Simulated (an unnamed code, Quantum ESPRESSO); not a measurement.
# 2H-MoSe2, 2 layers, AA' stacking: the energy at a withheld member of a series

Method. Quantum ESPRESSO 7.5, PBE-D3(BJ), GBRV ultrasoft. Cell and atoms are first relaxed with a D3(BJ) correction; each strained cell is then held and the atoms relax in it. A periodic run with 15 Å of vacuum in the starting cell gives the vacuum levels, and bands follow along a path. The series steps biaxial strain. Energies count from the lowest.

```
biaxial strain  energy (eV)
          -4 %       0.2865
          -3 %       0.1580
          -1 %       0.0173
           0 %       0.0000
           1 %       0.0155
           2 %       0.0618
           3 %       0.1372
           4 %       0.2400
```

One more run was made and is withheld. What is the energy at −2 %?

**Worked estimate.** The rows at -3 % and -1 % give a slope of (0.0173 − (0.1580))/(−1 − (−3)) = −0.07035, so a straight line gives 0.0877 eV. A parabola through these and the row at -4 % gives 0.0683 eV.

**The withheld run.** 0.0689 eV. The line misses by +0.0188 and the parabola by −0.0006 eV. The parabola does better.

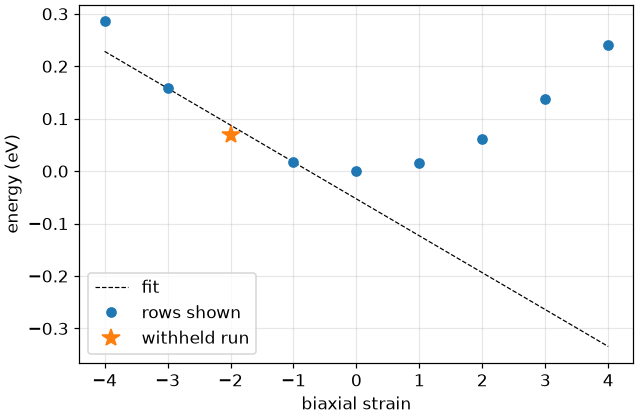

The rows shown, the fit and the withheld run.

Caveats: Semilocal gaps are too small; the 1×1 cell can't ripple over many cells under compression as a free sheet would. No spin-orbit coupling.

Wall times in the study that this comes from, which may hold more runs than are used here (MoSe2, 6 atoms), all on 4 MPI ranks of Arm Neoverse V1, shared host:

| program | run | level | k-mesh | cutoff | runs | wall time |
| --- | --- | --- | --- | --- | --- | --- |
| Quantum ESPRESSO's pw.x | relaxation of atoms | PBE-D3(BJ) | 12×12×1 | 50 Ry | 9 | 73 s to 14 min each |
| Quantum ESPRESSO's pw.x | SCF | PBE | 12×12×1 | 40 Ry | 9 | 42 to 59 s each |
| Quantum ESPRESSO's pp.x | post-processing | PBE | – | – | 9 | 0.99 to 1 s each |
| Quantum ESPRESSO's pw.x | bands at fixed density | PBE | – | 40 Ry | 9 | 74 to 95 s each |

Each time is that of one step. Some steps read the files of earlier runs, which need not all be listed here.

[Logs are printed without paths, hosts, clocks, repeated set-up lines and the standing remarks that a program may print on its own settings, such as how far it seeks lower states.]
